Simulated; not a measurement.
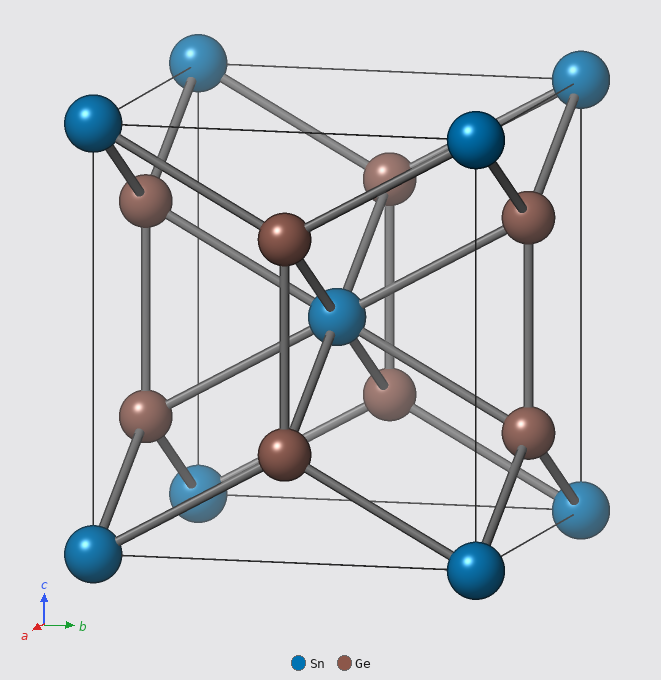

Ball-and-stick drawing of the structure, looking slightly off an axis. One conventional unit cell is framed, with atoms on its boundary repeated. Cell: a = 5.20 Å, b = 5.20 Å, c = 5.71 Å, α = 90.00°, β = 90.00°, γ = 90.00°.

The model was built from a structure type filled with these elements by a generator (whether the compound takes this form wasn't checked). Earlier steps of the study, as a rule a relaxation of our own, may have changed the cell and positions, so they can lie some per cent off the listed ones. It went into a calculation with the program.

Question: What is this?

Answer: The material is SnGe2. It belongs to space group I4/mmm (No. 139) and has a body-centred tetragonal lattice. The cell has 6 atoms, namely 2 Sn, 4 Ge. Each Sn has eight Ge in a distorted cubic arrangement at about 3.0 Å. Each Ge atom is coordinated by four Sn and two Ge (about 3.0 Å to Sn, 2.9 Å to Ge). The bonds build a three-dimensional framework.

Results below were computed with an electronic-structure code, DFT PBE, scalar-relativistic, plane waves, PAW; the settings were E_cut = 420 eV, k-points about 0.12 Å⁻¹ apart, Gaussian smearing of 0.1 eV, no spin polarisation.

Question: Classify it as metallic or gapped, with the value.

Answer: A metal: bands cross the Fermi level.

Question: Give the Bader charge of each element.

Answer: Sn +0.19 e; Ge -0.10 e.

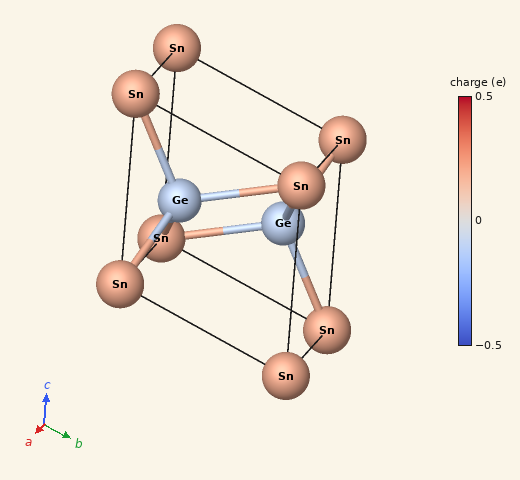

The atoms coloured by those charges. The run's cell of 3 atoms is drawn, so axes and origin can differ from the first picture.

Question: Do the forces and the stress vanish for this geometry?

Answer: Yes. All forces vanish to within 0.01 eV/Å. The pressure is 0.0 GPa, close to zero.

Time and hardware: the PBE single point behind this (3 atoms in its input) took 2.5 min of wall time on one thread of Intel Xeon at 2.5 GHz (Skylake/Cascade Lake), with a peak memory of 0.83 GiB. Command: `dft run input.yaml --threads 1 --pin off --max-ram 2560MiB --backend cpu --events-out ev --progress --plain --runs-dir out`. The host was shared, so the time is rough. The program was a development build.
